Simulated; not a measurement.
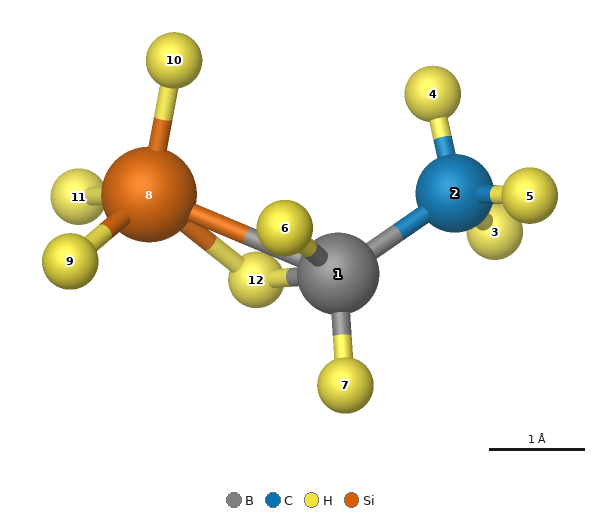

**Figure 1.** The structure as given in the input (ball-and-stick view, seen at a tilt; atoms are numbered from 1 in the order of the input). Bond lengths as drawn: B–C 1.60 Å, B–H 1.20 to 1.32 Å, B–Si 2.20 Å, C–H 1.10 Å and H–Si 1.48 to 1.62 Å.

# Nudged elastic band of CH₉BSi

System: CH₉BSi.
Method: RKS PBE0-D4/6-31G*.

It belongs to a series of runs on one base structure; here: band between the two ends. Figures and captions count atoms from 1; the log counts them from 0 in places.

### The input
```yaml
crystal:
  periodic: [false, false, false]
  atoms:
    - { symbol: B, position_ang: [-0.405007, -0.303665, 0.665868] }
    - { symbol: C, position_ang: [0.215619, 0.494693, 1.902407] }
    - { symbol: H, position_ang: [-0.5533, 0.851016, 2.597045] }
    - { symbol: H, position_ang: [0.944616, -0.084338, 2.483418] }
    - { symbol: H, position_ang: [0.740707, 1.381879, 1.52754] }
    - { symbol: H, position_ang: [0.435534, -0.80785, -0.081281] }
    - { symbol: H, position_ang: [-1.263042, 0.17036, -0.033204] }
    - { symbol: Si, position_ang: [-0.20353, -2.493972, 0.666338] }
    - { symbol: H, position_ang: [-0.384008, -2.87696, -0.753976] }
    - { symbol: H, position_ang: [1.175909, -2.632856, 1.188713] }
    - { symbol: H, position_ang: [-1.056351, -3.419234, 1.478966] }
    - { symbol: H, position_ang: [-1.144648, -1.273872, 1.169666] }
basis:
  gaussian: { orbitals: "6-31G*" }
hamiltonian:
  xc: pbe0
  dispersion: d4
neb:
  order_check: false
  images: 5
  f_tol: 0.03
  max_iterations: 60
  final_atoms:
    - { symbol: B, position_ang: [-0.29977433, -0.78856124, -0.07882438] }
    - { symbol: C, position_ang: [0.14501854, 0.58081814, 2.32355391] }
    - { symbol: H, position_ang: [-0.69134717, 0.73844715, 3.00860429] }
    - { symbol: H, position_ang: [1.09168401, 0.54961867, 2.86783263] }
    - { symbol: H, position_ang: [0.1697619, 1.37212484, 1.57240127] }
    - { symbol: H, position_ang: [0.69964476, -0.26572077, -0.48250589] }
    - { symbol: H, position_ang: [-1.32219608, -0.16827078, -0.15232117] }
    - { symbol: Si, position_ang: [-0.3141761, -2.7463229, 0.41500268] }
    - { symbol: H, position_ang: [-0.5619089, -3.49908798, -0.85708279] }
    - { symbol: H, position_ang: [0.97923761, -3.23875048, 0.97633911] }
    - { symbol: H, position_ang: [-1.39975453, -3.12127384, 1.36950503] }
    - { symbol: H, position_ang: [0.0063093, -0.4078198, 1.84899533] }
  initial_path:
    images:
      - { positions_ang: [[-0.405007, -0.303665, 0.665868], [0.215619, 0.494693, 1.902407], [-0.5533, 0.851016, 2.597045], [0.944616, -0.084338, 2.483418], [0.740707, 1.381879, 1.52754], [0.435534, -0.80785, -0.081281], [-1.263042, 0.17036, -0.033204], [-0.20353, -2.493972, 0.666338], [-0.384008, -2.87696, -0.753976], [1.175909, -2.632856, 1.188713], [-1.056351, -3.419234, 1.478966], [-1.144648, -1.273872, 1.169666]] }
      - { positions_ang: [[-0.31722569, -0.22130182, 0.42627759], [0.1530279, 0.34749341, 1.89714372], [-0.67490134, 0.47326423, 2.51828128], [0.91677616, -0.25572884, 2.39665868], [0.57285955, 1.28876741, 1.74552142], [0.56761639, -0.55214868, -0.29988385], [-1.24821172, 0.06712949, -0.20624321], [-0.22081028, -2.37610931, 0.70695751], [-0.55159263, -2.92647074, -0.56474263], [1.14776263, -2.6291943, 1.15276568], [-1.05241806, -2.98874435, 1.65810699], [-0.79038391, -1.22175549, 1.38065681]] }
      - { positions_ang: [[-0.22944439, -0.13893865, 0.18668719], [0.0904368, 0.20029382, 1.89188045], [-0.79650269, 0.09551246, 2.43951755], [0.88893631, -0.42711967, 2.30989936], [0.40501211, 1.19565582, 1.96350284], [0.69969878, -0.29644736, -0.51848671], [-1.23338144, -0.03610102, -0.37928241], [-0.23809055, -2.25824663, 0.74757702], [-0.71917726, -2.97598148, -0.37550925], [1.11961626, -2.62553261, 1.11681837], [-1.04848512, -2.5582547, 1.83724798], [-0.43611981, -1.16963897, 1.59164762]] }
      - { positions_ang: [[-0.14166308, -0.05657547, -0.05290322], [0.0278457, 0.05309423, 1.88661717], [-0.91810403, -0.28223932, 2.36075383], [0.86109647, -0.59851051, 2.22314004], [0.23716466, 1.10254423, 2.18148426], [0.83178118, -0.04074605, -0.73708956], [-1.21855117, -0.13933153, -0.55232162], [-0.25537083, -2.14038394, 0.78819653], [-0.8867619, -3.02549222, -0.18627588], [1.0914699, -2.62187091, 1.08087105], [-1.04455218, -2.12776505, 2.01638896], [-0.08185572, -1.11752246, 1.80263844]] }
      - { positions_ang: [[-0.19436683, -0.30057073, -0.06154361], [0.06690331, 0.2290022, 2.03226275], [-0.84251841, 0.05798951, 2.57670398], [0.93795898, -0.21580078, 2.43803757], [0.21469708, 1.19240443, 1.9784566], [0.7877357, -0.11573762, -0.65222834], [-1.25309947, -0.14897795, -0.41898814], [-0.27497259, -2.34236359, 0.66379858], [-0.77847756, -3.18335747, -0.40987819], [1.05405913, -2.82749744, 1.04602707], [-1.16295297, -2.45893465, 1.80076098], [-0.05246738, -0.88095491, 1.81809073]] }
      - { positions_ang: [[-0.24707058, -0.54456598, -0.070184], [0.10596093, 0.40491017, 2.17790833], [-0.76693279, 0.39821833, 2.79265414], [1.0148215, 0.16690894, 2.6529351], [0.19222949, 1.28226464, 1.77542893], [0.74369023, -0.1907292, -0.56736711], [-1.28764778, -0.15862437, -0.28565466], [-0.29457435, -2.54434325, 0.53940063], [-0.67019323, -3.34122272, -0.63348049], [1.01664837, -3.03312396, 1.01118309], [-1.28135375, -2.79010424, 1.585133], [-0.02307904, -0.64438735, 1.83354303]] }
      - { positions_ang: [[-0.29977433, -0.78856124, -0.07882438], [0.14501854, 0.58081814, 2.32355391], [-0.69134717, 0.73844715, 3.00860429], [1.09168401, 0.54961867, 2.86783263], [0.1697619, 1.37212484, 1.57240127], [0.69964476, -0.26572077, -0.48250589], [-1.32219608, -0.16827078, -0.15232117], [-0.3141761, -2.7463229, 0.41500268], [-0.5619089, -3.49908798, -0.85708279], [0.97923761, -3.23875048, 0.97633911], [-1.39975453, -3.12127384, 1.36950503], [0.0063093, -0.4078198, 1.84899533]] }
```

Command:
```bash
dft run input.yaml --threads 1 --pin off --max-ram 2048MiB --backend cpu --events-out ev --progress --plain --runs-dir out
```

### What the program printed
```
Engine: dft, x86_64-unknown-linux-gnu
Functional definition: PBE0
  parameter a = 0.25
  parameter kappa = 0.804
  parameter beta = 0.06672455060314922
  exchange = (1 - a)*pbe_x(kappa = kappa, mu = beta*pi^2/3) + a*exact_x
  correlation = pbe_c(beta = beta)
808 factors; integrals over basis functions are off by at most 7.2e-4 eV
mean field evaluation 1: about -9726.4927 eV, gradient 3.8e1 eV
mean field evaluation 2: about -9725.4916 eV, gradient 4.2e1 eV
mean field evaluation 4: about -9730.1468 eV, gradient 5.2e-1 eV
mean field evaluation 8: about -9730.1608 eV, gradient 2.3e-2 eV
mean field -9730.16078680 eV, -357.5768135750 hartree, gradient 2.6e-5 eV, S^2 0.000000; 0 other end points of the search recorded, 0 dependent functions left out
the calculation of the forces begins
reference -9730.16081021 eV, -357.5768144355 hartree; 17, 17 occupied and 50, 50 virtual orbitals, 808 factors
808 factors; integrals over basis functions are off by at most 6.5e-4 eV
mean field evaluation 16: about -9727.0784 eV, gradient 3.4e1 eV
mean field -9729.80651745 eV, -357.5637944166 hartree, gradient 5.8e-5 eV, S^2 0.000000; 0 other end points of the search recorded, 0 dependent functions left out
[... from here on the field's lines of each further geometry are left out, up to the last ...]
NEB iter   1: max|band force component| = 6.136e0 eV/Å  barrier→ = 6.6600 eV  barrier← = 6.2909 eV  Δτ_max = 0.2000 Å  (159 SCF iters)
NEB iter   2: max|band force component| = 2.527e0 eV/Å  barrier→ = 3.9092 eV  barrier← = 3.5401 eV  Δτ_max = 0.2000 Å  (127 SCF iters)
NEB iter   3: max|band force component| = 2.459e0 eV/Å  barrier→ = 2.5778 eV  barrier← = 2.2087 eV  Δτ_max = 0.1949 Å  (127 SCF iters)
NEB iter   4: max|band force component| = 3.238e0 eV/Å  barrier→ = 1.7988 eV  barrier← = 1.4297 eV  Δτ_max = 0.0995 Å  (121 SCF iters)
NEB iter   5: max|band force component| = 1.746e0 eV/Å  barrier→ = 1.3921 eV  barrier← = 1.0230 eV  Δτ_max = 0.1052 Å  (114 SCF iters)
NEB iter   6: max|band force component| = 1.391e0 eV/Å  barrier→ = 1.1443 eV  barrier← = 0.7752 eV  Δτ_max = 0.1000 Å  (118 SCF iters)
NEB iter   7: max|band force component| = 1.437e0 eV/Å  barrier→ = 0.9505 eV  barrier← = 0.5814 eV  Δτ_max = 0.0500 Å  (117 SCF iters)
NEB iter   8: max|band force component| = 6.816e-1 eV/Å  barrier→ = 0.8220 eV  barrier← = 0.4529 eV  Δτ_max = 0.0999 Å  (115 SCF iters)
NEB iter   9: max|band force component| = 6.719e-1 eV/Å  barrier→ = 0.7969 eV  barrier← = 0.4278 eV  Δτ_max = 0.1001 Å  (119 SCF iters)
NEB iter  10: max|band force component| = 5.363e-1 eV/Å  barrier→ = 0.7922 eV  barrier← = 0.4231 eV  CI = image 4  Δτ_max = 0.1011 Å  (114 SCF iters)
NEB iter  11: max|band force component| = 6.652e-1 eV/Å  barrier→ = 0.8534 eV  barrier← = 0.4842 eV  CI = image 4  Δτ_max = 0.0992 Å  (117 SCF iters)
NEB iter  12: max|band force component| = 3.049e-1 eV/Å  barrier→ = 0.8663 eV  barrier← = 0.4972 eV  CI = image 4  Δτ_max = 0.1667 Å  (115 SCF iters)
NEB iter  13: max|band force component| = 3.213e-1 eV/Å  barrier→ = 0.8457 eV  barrier← = 0.4766 eV  CI = image 4  Δτ_max = 0.0854 Å  (116 SCF iters)
NEB iter  14: max|band force component| = 1.410e-1 eV/Å  barrier→ = 0.8357 eV  barrier← = 0.4666 eV  CI = image 4  Δτ_max = 0.1608 Å  (113 SCF iters)
NEB iter  15: max|band force component| = 4.943e-1 eV/Å  barrier→ = 0.8264 eV  barrier← = 0.4573 eV  CI = image 4  Δτ_max = 0.0811 Å  (117 SCF iters)
NEB iter  16: max|band force component| = 1.804e-1 eV/Å  barrier→ = 0.8164 eV  barrier← = 0.4473 eV  CI = image 4  Δτ_max = 0.0810 Å  (115 SCF iters)
NEB iter  17: max|band force component| = 1.500e-1 eV/Å  barrier→ = 0.8096 eV  barrier← = 0.4405 eV  CI = image 4  Δτ_max = 0.0811 Å  (114 SCF iters)
NEB iter  18: max|band force component| = 1.312e-1 eV/Å  barrier→ = 0.8062 eV  barrier← = 0.4371 eV  CI = image 4  Δτ_max = 0.0462 Å  (112 SCF iters)
NEB iter  19: max|band force component| = 6.806e-2 eV/Å  barrier→ = 0.8056 eV  barrier← = 0.4365 eV  CI = image 4  Δτ_max = 0.0308 Å  (116 SCF iters)
NEB iter  20: max|band force component| = 6.795e-2 eV/Å  barrier→ = 0.8055 eV  barrier← = 0.4364 eV  CI = image 4  Δτ_max = 0.0352 Å  (109 SCF iters)
the calculation of the forces begins
reference -9729.73405103 eV, -357.5611313247 hartree; 17, 17 occupied and 50, 50 virtual orbitals, 808 factors
808 factors; integrals over basis functions are off by at most 7.2e-4 eV
mean field -9729.35700523 eV, -357.5472751472 hartree, gradient 1.8e-5 eV, S^2 0.000000; 1 other end points of the search recorded, 0 dependent functions left out
the calculation of the forces begins
reference -9729.35702894 eV, -357.5472760185 hartree; 17, 17 occupied and 50, 50 virtual orbitals, 808 factors
NEB iter  21: max|band force component| = 2.063e-2 eV/Å  barrier→ = 0.8054 eV  barrier← = 0.4363 eV  CI = image 4  Δτ_max = 0.0000 Å  (220 SCF iters)
```

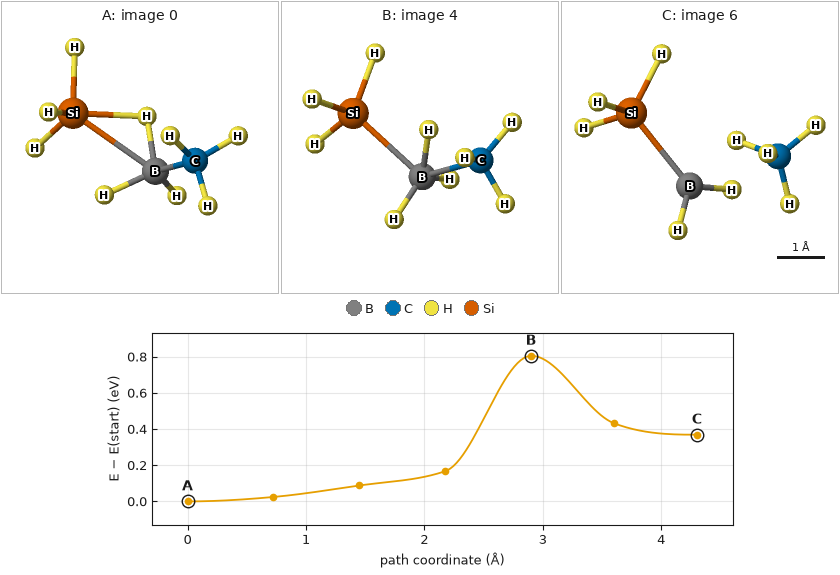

**Figure 2.** Images of the last band (counted from 0; ball-and-stick, seen at a tilt) above the energy along the path; the line is a cubic interpolation that uses the forces. The highest image is number 4, 0.805 eV above the start and 0.436 eV above the end (the climbing image); the end lies 0.369 eV above the start. The path is 4.30 Å long. The band converged in 21 iterations.

```
Total energy: -9729.51687343 eV, -357.5531501951 hartree
Atom 0 at    -0.225234    -0.499030     0.481119 Å, force     0.002583     0.001002     0.000670 eV/Å
Atom 1 at     0.098347     0.479796     1.954016 Å, force    -0.004313     0.002607    -0.000598 eV/Å
Atom 2 at    -0.655401     0.443663     2.744963 Å, force    -0.000164    -0.000084    -0.001135 eV/Å
Atom 3 at     1.098272     0.387179     2.385227 Å, force     0.000200     0.000529     0.001121 eV/Å
Atom 4 at     0.024781     1.444378     1.452370 Å, force     0.002137     0.001516     0.000482 eV/Å
Atom 5 at     0.721120    -0.291249    -0.224458 Å, force    -0.002534    -0.001138     0.002598 eV/Å
Atom 6 at    -1.346919    -0.212709     0.170937 Å, force     0.001147    -0.002617     0.001718 eV/Å
Atom 7 at    -0.279857    -2.561340     0.575073 Å, force    -0.001608     0.001933    -0.000902 eV/Å
Atom 8 at    -0.560416    -2.979657    -0.826690 Å, force    -0.000238    -0.000359    -0.000010 eV/Å
Atom 9 at     1.001932    -3.199831     1.000620 Å, force    -0.000544     0.000596    -0.000138 eV/Å
Atom 10 at    -1.356119    -3.119035     1.448146 Å, force     0.000132     0.000146     0.000460 eV/Å
Atom 11 at    -0.018006    -0.886965     1.650179 Å, force     0.003201    -0.004131    -0.004266 eV/Å
Dipole moment:     0.076178     0.236050     0.350223 e Å
this run last wrote the band of iteration 21 to [file]
```

### The last band as extended XYZ (Å, eV, eV/Å)
```
12
Properties=species:S:1:pos:R:3:forces:R:3 image=0 energy=-9730.32230
B    -0.4050   -0.3037    0.6659   -0.0109  -0.0118   0.0082
C     0.2156    0.4947    1.9024    0.0102   0.0009   0.0062
H    -0.5533    0.8510    2.5970    0.0019  -0.0022  -0.0019
H     0.9446   -0.0843    2.4834   -0.0062   0.0094  -0.0083
H     0.7407    1.3819    1.5275   -0.0083  -0.0103   0.0019
H     0.4355   -0.8078   -0.0813    0.0030  -0.0013  -0.0059
H    -1.2630    0.1704   -0.0332    0.0089   0.0026   0.0001
Si   -0.2035   -2.4940    0.6663   -0.0098   0.0035  -0.0041
H    -0.3840   -2.8770   -0.7540    0.0029   0.0037   0.0177
H     1.1759   -2.6329    1.1887    0.0054  -0.0045  -0.0034
H    -1.0564   -3.4192    1.4790    0.0056  -0.0002  -0.0060
H    -1.1446   -1.2739    1.1697   -0.0027   0.0102  -0.0045
12
Properties=species:S:1:pos:R:3:forces:R:3 image=1 energy=-9730.29768
B    -0.3449   -0.3504    0.7288   -0.0041   0.0142   0.0227
C     0.1943    0.6065    1.8911    0.0094   0.0054   0.0008
H    -0.5887    0.8788    2.6073    0.0013   0.0036  -0.0003
H     1.0373    0.1918    2.4555   -0.0042  -0.0238  -0.0025
H     0.5419    1.5405    1.4331    0.0148  -0.0086   0.0013
H     0.5514   -0.8238    0.0317   -0.0019  -0.0111  -0.0033
H    -1.2708   -0.0187    0.0344   -0.0046   0.0088  -0.0026
Si   -0.2293   -2.5597    0.6263    0.0016  -0.0091  -0.0199
H    -0.5026   -2.7252   -0.8181    0.0012  -0.0172  -0.0005
H     1.1512   -2.8944    1.0472    0.0141   0.0337   0.0065
H    -1.1432   -3.5018    1.3474    0.0133   0.0057   0.0115
H    -0.8943   -1.3383    1.4268   -0.0409  -0.0017  -0.0135
12
Properties=species:S:1:pos:R:3:forces:R:3 image=2 energy=-9730.23419
B    -0.2493   -0.3545    0.7126   -0.0128  -0.0195   0.0184
C     0.1502    0.6713    1.8779    0.0051   0.0057   0.0067
H    -0.6141    0.7482    2.6591    0.0047   0.0272  -0.0046
H     1.1067    0.4400    2.3587    0.0033  -0.0062   0.0022
H     0.2436    1.6677    1.4289    0.0264  -0.0005  -0.0144
H     0.6600   -0.6861   -0.0326   -0.0022  -0.0319   0.0207
H    -1.3028   -0.2062    0.1426    0.0010   0.0155  -0.0047
Si   -0.2586   -2.6311    0.6279   -0.0091   0.0096  -0.0069
H    -0.6012   -2.6612   -0.8080   -0.0048   0.0086   0.0024
H     1.1061   -3.1276    0.9220    0.0202   0.0331  -0.0086
H    -1.2505   -3.4681    1.3648    0.0254  -0.0433  -0.0086
H    -0.4877   -1.3871    1.5576   -0.0574   0.0017  -0.0026
12
Properties=species:S:1:pos:R:3:forces:R:3 image=3 energy=-9730.15499
B    -0.2005   -0.3432    0.6483    0.0237   0.0712   0.0961
C     0.1043    0.6395    1.8907   -0.0081   0.0776  -0.0398
H    -0.6243    0.5449    2.7041   -0.0009   0.0547  -0.0307
H     1.1049    0.4960    2.3142   -0.0078   0.0580  -0.0222
H     0.0477    1.6654    1.5147    0.0137   0.1144   0.0292
H     0.6643   -0.4241   -0.1976   -0.0130  -0.0711   0.0203
H    -1.3407   -0.3566    0.2366    0.0142  -0.0700   0.0158
Si   -0.2734   -2.6252    0.6299    0.0075  -0.0239   0.0277
H    -0.5859   -2.7298   -0.8105    0.0038   0.1225   0.0070
H     1.0184   -3.2941    0.9304    0.0028  -0.0537  -0.0199
H    -1.3634   -3.2256    1.4412   -0.0133  -0.0533  -0.0153
H    -0.0490   -1.3419    1.5095   -0.0227  -0.2263  -0.0682
12
Properties=species:S:1:pos:R:3:forces:R:3 image=4 energy=-9729.51685
B    -0.2252   -0.4990    0.4811    0.0026   0.0010   0.0007
C     0.0983    0.4798    1.9540   -0.0043   0.0026  -0.0006
H    -0.6554    0.4437    2.7450   -0.0002  -0.0001  -0.0011
H     1.0983    0.3872    2.3852    0.0002   0.0005   0.0011
H     0.0248    1.4444    1.4524    0.0021   0.0015   0.0005
H     0.7211   -0.2912   -0.2245   -0.0025  -0.0011   0.0026
H    -1.3469   -0.2127    0.1709    0.0011  -0.0026   0.0017
Si   -0.2799   -2.5613    0.5751   -0.0016   0.0019  -0.0009
H    -0.5604   -2.9797   -0.8267   -0.0002  -0.0004   0.0000
H     1.0019   -3.1998    1.0006   -0.0005   0.0006  -0.0001
H    -1.3561   -3.1190    1.4481    0.0001   0.0001   0.0005
H    -0.0180   -0.8870    1.6502    0.0032  -0.0041  -0.0043
12
Properties=species:S:1:pos:R:3:forces:R:3 image=5 energy=-9729.89000
B    -0.2581   -0.6627    0.1993   -0.0209  -0.0634  -0.1111
C     0.1256    0.4828    2.1551    0.0130  -0.0170   0.0838
H    -0.6588    0.5428    2.9101    0.0094   0.0361   0.0691
H     1.1236    0.4599    2.5934    0.0177   0.0383   0.0677
H     0.0380    1.3060    1.4507   -0.0011  -0.0512  -0.0014
H     0.7296   -0.2045   -0.2987   -0.0129   0.0389  -0.0371
H    -1.3048   -0.1046    0.0365    0.0030   0.0377  -0.0391
Si   -0.3066   -2.6573    0.4917   -0.0063  -0.0404  -0.0334
H    -0.5542   -3.2358   -0.8630   -0.0072  -0.1024  -0.0116
H     0.9688   -3.2375    1.0120   -0.0016  -0.0088  -0.0097
H    -1.3999   -3.1248    1.3972   -0.0028  -0.0085  -0.0093
H    -0.0005   -0.5591    1.7271    0.0098   0.1407   0.0320
12
Properties=species:S:1:pos:R:3:forces:R:3 image=6 energy=-9729.95319
B    -0.2998   -0.7886   -0.0788    0.0006   0.0114   0.0192
C     0.1450    0.5808    2.3236   -0.0064   0.0146   0.0005
H    -0.6913    0.7384    3.0086    0.0266  -0.0051  -0.0171
H     1.0917    0.5496    2.8678   -0.0177   0.0072  -0.0065
H     0.1698    1.3721    1.5724   -0.0005  -0.0257   0.0237
H     0.6996   -0.2657   -0.4825   -0.0034  -0.0054  -0.0064
H    -1.3222   -0.1683   -0.1523    0.0033  -0.0026  -0.0078
Si   -0.3142   -2.7463    0.4150   -0.0001  -0.0210  -0.0107
H    -0.5619   -3.4991   -0.8571    0.0037   0.0066   0.0171
H     0.9792   -3.2388    0.9763   -0.0149   0.0056  -0.0058
H    -1.3998   -3.1213    1.3695    0.0108   0.0040  -0.0080
H     0.0063   -0.4078    1.8490   -0.0018   0.0103   0.0018
```

### Summary

| quantity | value |
| --- | --- |
| outcome | converged |
| highest image above the start | 0.805 eV |
| highest image above the end | 0.436 eV |
| hardware | 1 thread of AMD EPYC (Zen 3), 24 GiB of memory available, shared host |
| wall time | 3.7 min |
| peak memory | 0.15 GiB |

Whether the highest image is a saddle point, and of what order, was not checked.
